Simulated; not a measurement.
# AlHOSe with the probe H2O: a probe moved round a molecule

How does the energy of AlHOSe (SMILES [O]1[AlH][Se]1) with the probe H2O change over two coordinates at once? A grid of runs gives the map.

Program: an electronic-structure code. Level of theory: RKS PBE-D4/def2-SVPD. These are calculated values, not measurements.

### 1 Starting geometry

SMILES `[O]1[AlH][Se]1`, 4 atoms, charge 0, spin multiplicity 1.

Atoms are counted from 1 here; the program's logs count them from 0.

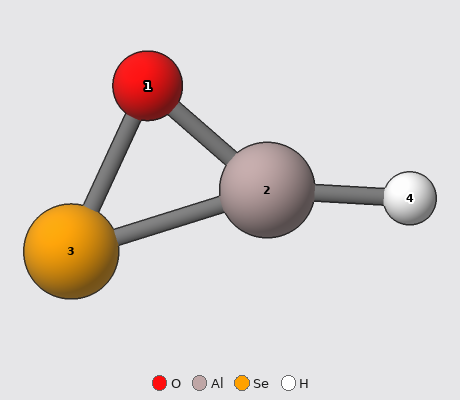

As it starts; oxygen red, aluminium light grey, selenium orange, hydrogen white; atoms are numbered from 1 in the order of the file.

Geometry (Å):

```
O    -1.1634   -0.6695   -0.1487
Al    0.1859    0.4433   -0.0761
Se    0.3894   -1.7041    0.6225
H     0.5881    1.9302   -0.3977
```

### 2 Relaxing the molecule

File input.yaml:

```yaml
crystal:
  periodic: [false, false, false]
  atoms:
    - { symbol: O, position_ang: [-1.163384, -0.669454, -0.148678] }
    - { symbol: Al, position_ang: [0.185925, 0.443328, -0.076056] }
    - { symbol: Se, position_ang: [0.389359, -1.704088, 0.622465] }
    - { symbol: H, position_ang: [0.588101, 1.930224, -0.397721] }
basis:
  gaussian: { orbitals: def2-SVPD }
hamiltonian:
  xc: pbe
  dispersion: d4
output:
  forces: true
relax:
  f_tol: 0.003
  max_steps: 120
```

On the command line:

```
dft run input.yaml --threads 1 --pin off --max-ram 2560MiB --backend cpu --events-out ev --progress --plain --runs-dir out
```

The log of the run, cut to the lines that bear on the results:

```text
Warning: RAYON_NUM_THREADS=1 ignored (pool sized by the plan → 1); use --threads N
[...]
Functional definition: PBE
[...]
929 factors; their error is unknown
[...]
mean field -73982.90293075 eV, -2718.8215352922 hartree, gradient 1.2e-5 eV, S^2 0.000000; 0 other end points of the search recorded, 0 dependent functions left out
[...]
reference -73982.90298036 eV, -2718.8215371154 hartree; 28, 28 occupied and 68, 68 virtual orbitals, 929 factors
relax step   1: F+E_penalty+E_count = -73982.98471310 eV  Δ(F+E_penalty+E_count) = +0.000e0 eV  max|allowed force component| = 1.559e-2 eV/Å  Δτ_max = 0.0000 Å  (30 SCF iters, accepted)
[...]
relax step   2: F+E_penalty+E_count = -73982.98472019 eV  Δ(F+E_penalty+E_count) = -7.088e-6 eV  max|allowed force component| = 3.190e-3 eV/Å  Δτ_max = 0.0006 Å  (21 SCF iters, accepted)
[...]
relax step   3: F+E_penalty+E_count = -73982.98472135 eV  Δ(F+E_penalty+E_count) = -1.169e-6 eV  max|allowed force component| = 7.244e-4 eV/Å  Δτ_max = 0.0004 Å  (20 SCF iters, accepted)
929 factors; their error is unknown
[...]
mean field -73982.90293920 eV, -2718.8215356028 hartree, gradient 1.9e-5 eV, S^2 0.000000; 1 other end points of the search recorded, 0 dependent functions left out
[...]
reference -73982.90298881 eV, -2718.8215374261 hartree; 28, 28 occupied and 68, 68 virtual orbitals, 929 factors
Total energy: -73982.98477097 eV, -2718.8245428649 hartree
Atom 0 at    -1.163705    -0.670070    -0.148574 Å, force     0.000121     0.000431    -0.000089 eV/Å
Atom 1 at     0.185106     0.443167    -0.076336 Å, force    -0.000724     0.000436    -0.000362 eV/Å
Atom 2 at     0.389624    -1.703598     0.622420 Å, force     0.000447    -0.000345     0.000240 eV/Å
Atom 3 at     0.588976     1.930510    -0.397500 Å, force     0.000156    -0.000522     0.000210 eV/Å
Dipole moment:     0.385032     0.550348    -0.048455 e Å
```

Run time: 17 s. Hardware: 1 thread of Arm Neoverse N1, shared host; peak memory 0.12 GiB.

Relaxation path:

```
step  energy from step 1 (eV)  largest force component (eV/Å)
   1                   0.0000                          0.0156
   2                   0.0000                          0.0032
   3                   0.0000                          0.0007
```

Bond lengths before and after, largest changes first:

```
   bond  before (Å)  after (Å)  change (Å)
 Al2–H4       1.574      1.574      +0.001
Al2–Se3       2.267      2.267      -0.000
 O1–Se3       2.019      2.019      -0.000
 O1–Al2       1.750      1.750      -0.000
```

### 3 The part H2O alone

File input.yaml:

```yaml
crystal:
  periodic: [false, false, false]
  atoms:
    - { symbol: H, position_ang: [-0.004442, 0.0, -0.009228] }
    - { symbol: O, position_ang: [-0.003186, 0.0, 0.962675] }
    - { symbol: H, position_ang: [0.937628, 0.0, 1.206553] }
basis:
  gaussian: { orbitals: def2-SVPD }
hamiltonian:
  xc: pbe
  dispersion: d4
output:
  forces: true
relax:
  f_tol: 0.003
  max_steps: 120
```

On the command line:

```
dft run input.yaml --threads 1 --pin off --max-ram 2560MiB --backend cpu --events-out ev --progress --plain --runs-dir out
```

The log of the run, cut to the lines that bear on the results:

```text
Warning: RAYON_NUM_THREADS=1 ignored (pool sized by the plan → 1); use --threads N
[...]
[... 1 set-up line as earlier in the session ...]
[...]
313 factors; their error is unknown
[...]
mean field -2076.11827441 eV, -76.2959393412 hartree, gradient 1.7e-5 eV, S^2 0.000000; 0 other end points of the search recorded, 0 dependent functions left out
[...]
reference -2076.11830484 eV, -76.2959404595 hartree; 5, 5 occupied and 34, 34 virtual orbitals, 313 factors
relax step   1: F+E_penalty+E_count = -2076.12364083 eV  Δ(F+E_penalty+E_count) = +0.000e0 eV  max|allowed force component| = 2.038e-2 eV/Å  Δτ_max = 0.0000 Å  (23 SCF iters, accepted)
[...]
relax step   2: F+E_penalty+E_count = -2076.12365244 eV  Δ(F+E_penalty+E_count) = -1.161e-5 eV  max|allowed force component| = 1.180e-2 eV/Å  Δτ_max = 0.0003 Å  (16 SCF iters, accepted)
[...]
relax step   3: F+E_penalty+E_count = -2076.12365866 eV  Δ(F+E_penalty+E_count) = -6.226e-6 eV  max|allowed force component| = 7.533e-4 eV/Å  Δτ_max = 0.0005 Å  (16 SCF iters, accepted)
313 factors; their error is unknown
[...]
mean field -2076.11829027 eV, -76.2959399239 hartree, gradient 3.4e-5 eV, S^2 0.000000; 1 other end points of the search recorded, 0 dependent functions left out
[...]
reference -2076.11832069 eV, -76.2959410419 hartree; 5, 5 occupied and 34, 34 virtual orbitals, 313 factors
Total energy: -2076.12368909 eV, -76.2961383267 hartree
Atom 0 at    -0.003664    -0.000000    -0.008914 Å, force    -0.000140     0.000000    -0.000753 eV/Å
Atom 1 at    -0.003854    -0.000000     0.963193 Å, force    -0.000555    -0.000000     0.000430 eV/Å
Atom 2 at     0.937518     0.000000     1.205721 Å, force     0.000694     0.000000     0.000324 eV/Å
Dipole moment:     0.302693    -0.000000    -0.234546 e Å
```

Run time: 1.7 s. Hardware: 1 thread of Arm Neoverse N1, shared host; peak memory 0.08 GiB.

Step by step:

```
step  energy from step 1 (eV)  largest force component (eV/Å)
   1                   0.0000                          0.0204
   2                   0.0000                          0.0118
   3                   0.0000                          0.0008
```

Bond lengths before and after, largest changes first:

```
 bond  before (Å)  after (Å)  change (Å)
O2–H3       0.972      0.972      +0.000
H1–O2       0.972      0.972      +0.000
```

### 4 The grid

The probe is moved over a plane parallel to the molecule's main plane, 2.50 Å above it (x and y are the axes of that plane, centred on the molecule).

The axes are (1) x of the probe's H atom: 13 values from −3.84 Å; (2) y of the probe's H atom: 9 values from −2.56 Å.

Nothing else is relaxed (molecule and probe rigid, the probe upright with H nearest the plane). Energies count from molecule and probe far apart, each relaxed in its own basis (no counterpoise correction). Points are written as (first, second).

The probe H2O moves over a plane: parallel to the molecule's main plane, 2.50 Å above it. The molecule is turned into the frame of its main axes, as the inputs below show.

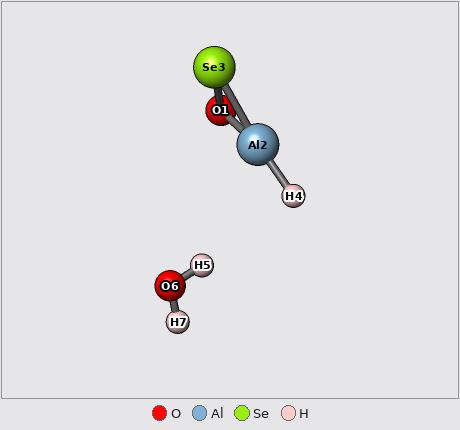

The geometry at (3.20 Å, 0.00 Å).

Of the runs on the grid, 3 are shown in the steps below; the others differ only in the two coordinates.

### 5 Grid point (3.20 Å, 0.00 Å)

File input.yaml:

```yaml
crystal:
  periodic: [false, false, false]
  atoms:
    - { symbol: O, position_ang: [0.334488, -0.950606, 0.0] }
    - { symbol: Al, position_ang: [0.945753, 0.689566, 0.0] }
    - { symbol: Se, position_ang: [-1.280242, 0.261041, 0.0] }
    - { symbol: H, position_ang: [2.28435, 1.518182, 1.2e-05] }
    - { symbol: H, position_ang: [3.2, 0.0, 2.5] }
    - { symbol: O, position_ang: [3.2, 0.0, 3.472107] }
    - { symbol: H, position_ang: [4.14142, 0.0, 3.71445] }
basis:
  gaussian: { orbitals: def2-SVPD }
hamiltonian:
  xc: pbe
  dispersion: d4
output:
  forces: true
```

On the command line:

```
dft run input.yaml --threads 1 --pin off --max-ram 2560MiB --backend cpu --events-out ev --progress --plain --runs-dir out
```

The log of the run, cut to the lines that bear on the results:

```text
Warning: RAYON_NUM_THREADS=1 ignored (pool sized by the plan → 1); use --threads N
[...]
[... 1 set-up line as earlier in the session ...]
[...]
1242 factors; their error is unknown
[...]
mean field -76058.99992961 eV, -2795.1166927712 hartree, gradient 7.3e-5 eV, S^2 0.000000; 0 other end points of the search recorded, 0 dependent functions left out
[...]
reference -76058.99999097 eV, -2795.1166950264 hartree; 33, 33 occupied and 102, 102 virtual orbitals, 1242 factors
Total energy: -76059.10237168 eV, -2795.1204574480 hartree
Atom 0 at     0.334488    -0.950606     0.000000 Å, force     0.054584    -0.004386     0.001278 eV/Å
Atom 1 at     0.945753     0.689566     0.000000 Å, force    -0.143826     0.017333     0.000754 eV/Å
Atom 2 at    -1.280242     0.261041     0.000000 Å, force     0.018822     0.016376    -0.010255 eV/Å
Atom 3 at     2.284350     1.518182     0.000012 Å, force     0.043951    -0.024457     0.026458 eV/Å
Atom 4 at     3.200000     0.000000     2.500000 Å, force     0.085319    -0.055753     0.028345 eV/Å
Atom 5 at     3.200000     0.000000     3.472107 Å, force    -0.069295     0.052952    -0.041419 eV/Å
Atom 6 at     4.141420     0.000000     3.714450 Å, force     0.010446    -0.002066    -0.005160 eV/Å
Dipole moment:     0.674202     0.532014    -0.216027 e Å
```

It took 7.7 s on 1 thread of Arm Neoverse N1, shared host; peak memory 0.16 GiB.

That is 0.14 kcal/mol from the zero.

### 6 Point (−1.28 Å, 0.00 Å)

input.yaml: that of step 5 with these lines changed.

```diff
@@ -7,5 +7,5 @@
     - { symbol: H, position_ang: [2.28435, 1.518182, 1.2e-05] }
-    - { symbol: H, position_ang: [3.2, 0.0, 2.5] }
-    - { symbol: O, position_ang: [3.2, 0.0, 3.472107] }
-    - { symbol: H, position_ang: [4.14142, 0.0, 3.71445] }
+    - { symbol: H, position_ang: [-1.28, 0.0, 2.5] }
+    - { symbol: O, position_ang: [-1.28, 0.0, 3.472107] }
+    - { symbol: H, position_ang: [-0.33858, 0.0, 3.71445] }
 basis:
```

On the command line:

```
dft run input.yaml --threads 1 --pin off --max-ram 2560MiB --backend cpu --events-out ev --progress --plain --runs-dir out
```

The log of the run, cut to the lines that bear on the results:

```text
Warning: RAYON_NUM_THREADS=1 ignored (pool sized by the plan → 1); use --threads N
[...]
[... 1 set-up line as earlier in the session ...]
[...]
1242 factors; their error is unknown
[...]
mean field -76059.15201923 eV, -2795.1222819619 hartree, gradient 1.1e-5 eV, S^2 0.000000; 0 other end points of the search recorded, 0 dependent functions left out
[...]
reference -76059.15207776 eV, -2795.1222841126 hartree; 33, 33 occupied and 102, 102 virtual orbitals, 1242 factors
Total energy: -76059.27777201 eV, -2795.1269032912 hartree
Atom 0 at     0.334488    -0.950606     0.000000 Å, force    -0.044537     0.064858    -0.010230 eV/Å
Atom 1 at     0.945753     0.689566     0.000000 Å, force     0.155152     0.027379    -0.020355 eV/Å
Atom 2 at    -1.280242     0.261041     0.000000 Å, force    -0.064979    -0.100415    -0.011406 eV/Å
Atom 3 at     2.284350     1.518182     0.000012 Å, force    -0.022679    -0.004056    -0.000525 eV/Å
Atom 4 at    -1.280000     0.000000     2.500000 Å, force    -0.057693     0.037905    -0.447302 eV/Å
Atom 5 at    -1.280000     0.000000     3.472107 Å, force     0.076371     0.030932     0.457978 eV/Å
Atom 6 at    -0.338580     0.000000     3.714450 Å, force    -0.041635    -0.056603     0.031841 eV/Å
Dipole moment:     0.726054     0.558484    -0.393496 e Å
```

Wall time 8.6 s (1 thread of Arm Neoverse N1, shared host); peak memory 0.17 GiB.

Energy on the map's scale: −3.90 kcal/mol.

### 7 The run at (−1.92 Å, 1.92 Å)

input.yaml: that of step 6 with these lines changed.

```diff
@@ -7,5 +7,5 @@
     - { symbol: H, position_ang: [2.28435, 1.518182, 1.2e-05] }
-    - { symbol: H, position_ang: [-1.28, 0.0, 2.5] }
-    - { symbol: O, position_ang: [-1.28, 0.0, 3.472107] }
-    - { symbol: H, position_ang: [-0.33858, 0.0, 3.71445] }
+    - { symbol: H, position_ang: [-1.92, 1.92, 2.5] }
+    - { symbol: O, position_ang: [-1.92, 1.92, 3.472107] }
+    - { symbol: H, position_ang: [-0.97858, 1.92, 3.71445] }
 basis:
```

On the command line:

```
dft run input.yaml --threads 1 --pin off --max-ram 2560MiB --backend cpu --events-out ev --progress --plain --runs-dir out
```

The log of the run, cut to the lines that bear on the results:

```text
Warning: RAYON_NUM_THREADS=1 ignored (pool sized by the plan → 1); use --threads N
[...]
[... 1 set-up line as earlier in the session ...]
[...]
1242 factors; their error is unknown
[...]
mean field -76059.05709206 eV, -2795.1187934527 hartree, gradient 8.4e-5 eV, S^2 0.000000; 0 other end points of the search recorded, 0 dependent functions left out
[...]
reference -76059.05715373 eV, -2795.1187957191 hartree; 33, 33 occupied and 102, 102 virtual orbitals, 1242 factors
Total energy: -76059.16879111 eV, -2795.1228983172 hartree
Atom 0 at     0.334488    -0.950606     0.000000 Å, force    -0.064393     0.059951     0.068938 eV/Å
Atom 1 at     0.945753     0.689566     0.000000 Å, force     0.086562    -0.001593    -0.065428 eV/Å
Atom 2 at    -1.280242     0.261041     0.000000 Å, force    -0.021857     0.006656    -0.026531 eV/Å
Atom 3 at     2.284350     1.518182     0.000012 Å, force    -0.011312     0.002606     0.010434 eV/Å
Atom 4 at    -1.920000     1.920000     2.500000 Å, force     0.048595    -0.168791    -0.116716 eV/Å
Atom 5 at    -1.920000     1.920000     3.472107 Å, force    -0.008574     0.129493     0.140870 eV/Å
Atom 6 at    -0.978580     1.920000     3.714450 Å, force    -0.029021    -0.028322    -0.011568 eV/Å
Dipole moment:     0.730638     0.465070    -0.304418 e Å
```

It took 7.8 s on 1 thread of Arm Neoverse N1, shared host; peak memory 0.17 GiB.

Energy on the map's scale: −1.39 kcal/mol.

### 8 The map

117 points were computed. Energies in kcal/mol, from molecule and probe far apart, each relaxed in its own basis (no counterpoise correction):

| y of the probe's H atom (Å) ↓, x of the probe's H atom (Å) → | −3.84 | −3.20 | −2.56 | −1.92 | −1.28 | −0.64 | 0.00 | 0.64 | 1.28 | 1.92 | 2.56 | 3.20 | 3.84 |
| --- | --- | --- | --- | --- | --- | --- | --- | --- | --- | --- | --- | --- | --- |
| 2.56 | −0.35 | −0.44 | −0.51 | −0.56 | −0.52 | −0.30 | 0.12 | 0.49 | 0.48 | 0.09 | −0.33 | −0.46 | −0.38 |
| 1.92 | −0.70 | −0.93 | −1.18 | −1.39 | −1.42 | −0.98 | 0.04 | 1.11 | 1.37 | 0.71 | −0.08 | −0.46 | −0.43 |
| 1.28 | −1.12 | −1.55 | −2.03 | −2.49 | −2.63 | −1.91 | −0.15 | 1.85 | 2.55 | 1.66 | 0.45 | −0.23 | −0.36 |
| 0.64 | −1.50 | −2.11 | −2.80 | −3.47 | −3.66 | −2.70 | −0.59 | 1.80 | 2.85 | 2.12 | 0.88 | 0.06 | −0.21 |
| 0.00 | −1.69 | −2.37 | −3.12 | −3.77 | −3.90 | −3.08 | −1.59 | 0.10 | 1.26 | 1.27 | 0.68 | 0.14 | −0.09 |
| −0.64 | −1.64 | −2.24 | −2.86 | −3.35 | −3.51 | −3.32 | −3.01 | −2.30 | −1.16 | −0.31 | −0.03 | −0.04 | −0.08 |
| −1.28 | −1.41 | −1.87 | −2.32 | −2.70 | −3.03 | −3.45 | −3.86 | −3.63 | −2.59 | −1.41 | −0.63 | −0.26 | −0.12 |
| −1.92 | −1.13 | −1.45 | −1.78 | −2.11 | −2.52 | −3.06 | −3.54 | −3.43 | −2.62 | −1.60 | −0.81 | −0.36 | −0.14 |
| −2.56 | −0.86 | −1.09 | −1.33 | −1.60 | −1.93 | −2.31 | −2.57 | −2.46 | −1.92 | −1.24 | −0.67 | −0.32 | −0.13 |

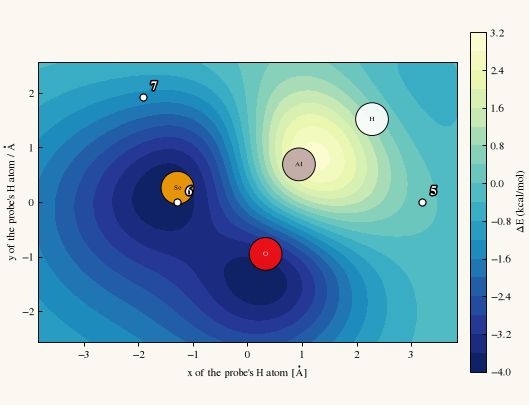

The map; numbers mark the steps of this session that print a point's run. Drawn: filled contours, labelled circles for the molecule's atoms, projected on the plane. Between grid points the surface is interpolated.

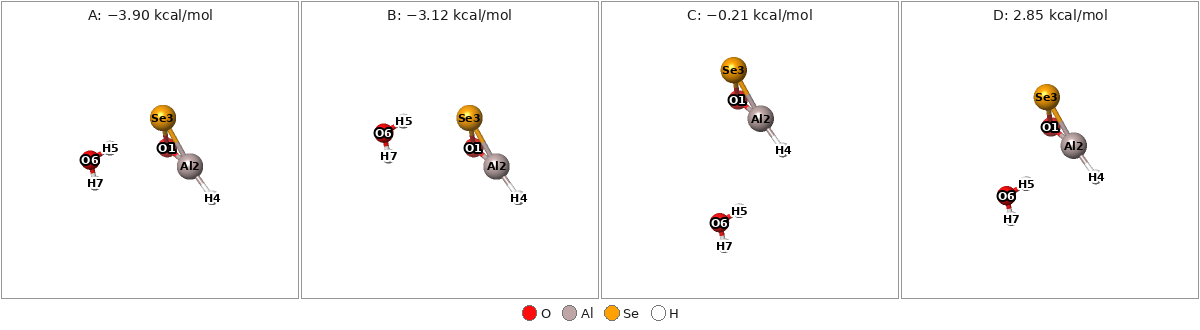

Structures on the grid, at one scale: A at (−1.28 Å, 0.00 Å); B at (−2.56 Å, 0.00 Å); C at (3.84 Å, 0.64 Å); D at (1.28 Å, 0.64 Å).

The dipole moment (D) at each point:

| y of the probe's H atom (Å) ↓, x of the probe's H atom (Å) → | −3.84 | −3.20 | −2.56 | −1.92 | −1.28 | −0.64 | 0.00 | 0.64 | 1.28 | 1.92 | 2.56 | 3.20 | 3.84 |
| --- | --- | --- | --- | --- | --- | --- | --- | --- | --- | --- | --- | --- | --- |
| 2.56 | 4.45 | 4.43 | 4.38 | 4.31 | 4.22 | 4.14 | 4.09 | 4.11 | 4.16 | 4.19 | 4.22 | 4.25 | 4.29 |
| 1.92 | 4.53 | 4.52 | 4.48 | 4.41 | 4.29 | 4.14 | 4.04 | 4.04 | 4.12 | 4.17 | 4.19 | 4.22 | 4.27 |
| 1.28 | 4.62 | 4.64 | 4.65 | 4.59 | 4.44 | 4.22 | 4.04 | 4.01 | 4.09 | 4.17 | 4.20 | 4.22 | 4.27 |
| 0.64 | 4.71 | 4.78 | 4.83 | 4.81 | 4.64 | 4.36 | 4.11 | 4.03 | 4.09 | 4.17 | 4.21 | 4.24 | 4.28 |
| 0.00 | 4.77 | 4.86 | 4.95 | 4.95 | 4.79 | 4.51 | 4.24 | 4.10 | 4.10 | 4.16 | 4.21 | 4.25 | 4.29 |
| −0.64 | 4.77 | 4.86 | 4.94 | 4.94 | 4.81 | 4.59 | 4.38 | 4.22 | 4.16 | 4.18 | 4.22 | 4.27 | 4.31 |
| −1.28 | 4.73 | 4.79 | 4.83 | 4.82 | 4.74 | 4.61 | 4.47 | 4.35 | 4.26 | 4.23 | 4.25 | 4.28 | 4.32 |
| −1.92 | 4.66 | 4.70 | 4.71 | 4.69 | 4.65 | 4.58 | 4.50 | 4.41 | 4.33 | 4.28 | 4.29 | 4.31 | 4.33 |
| −2.56 | 4.60 | 4.61 | 4.61 | 4.60 | 4.57 | 4.53 | 4.48 | 4.42 | 4.36 | 4.32 | 4.32 | 4.33 | 4.34 |

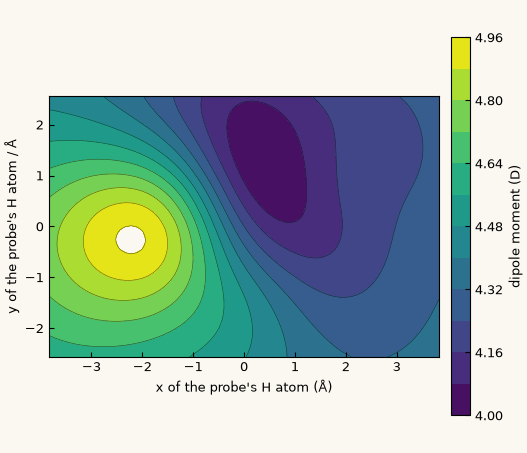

The dipole moment over the grid. Drawn: filled contours.

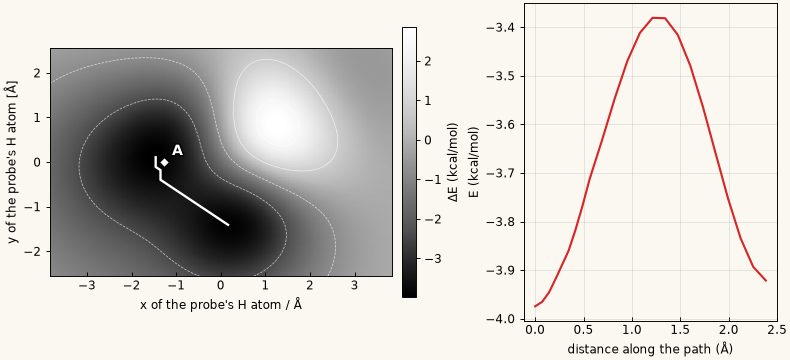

The easiest path on the interpolated surface, from its minimum near A. Drawn: a smooth colour map, a line along the lowest path, the energy along the path at the right.

### 9 Summary of results

| quantity | value |
| --- | --- |
| lowest point | (−1.28 Å, 0.00 Å), −3.90 kcal/mol |
| highest computed point | (1.28 Å, 0.64 Å), 6.76 kcal/mol above the lowest |
| dipole moment (D) | 4.01 at (0.64 Å, 1.28 Å) to 4.95 at (−2.56 Å, 0.00 Å); 4.79 at the lowest point |
| time for the whole task | 18 min on 1 thread, shared host |

What this shows: The lowest computed point is at (−1.28 Å, 0.00 Å), −3.90 kcal/mol from molecule and probe far apart, each relaxed in its own basis (no counterpoise correction). The grid is coarse, so the true minimum lies between grid points and may sit elsewhere than the lowest one. Higher local minima lie near (0.00 Å, −1.28 Å) (0.044 kcal/mol above the lowest at that grid point); (3.20 Å, 2.56 Å) (3.44 kcal/mol above the lowest at that grid point). The highest computed point, (1.28 Å, 0.64 Å), lies 6.76 kcal/mol above the lowest. On the interpolated surface the easiest way out of the lowest well to the well at (0.00 Å, −1.28 Å) passes a barrier of about 0.59 kcal/mol. Fitted over the points near the minimum, the curvatures are about 0.089 and 0.11 eV/Å² along the soft and the stiff direction. Without a counterpoise correction the wells come out somewhat too deep.
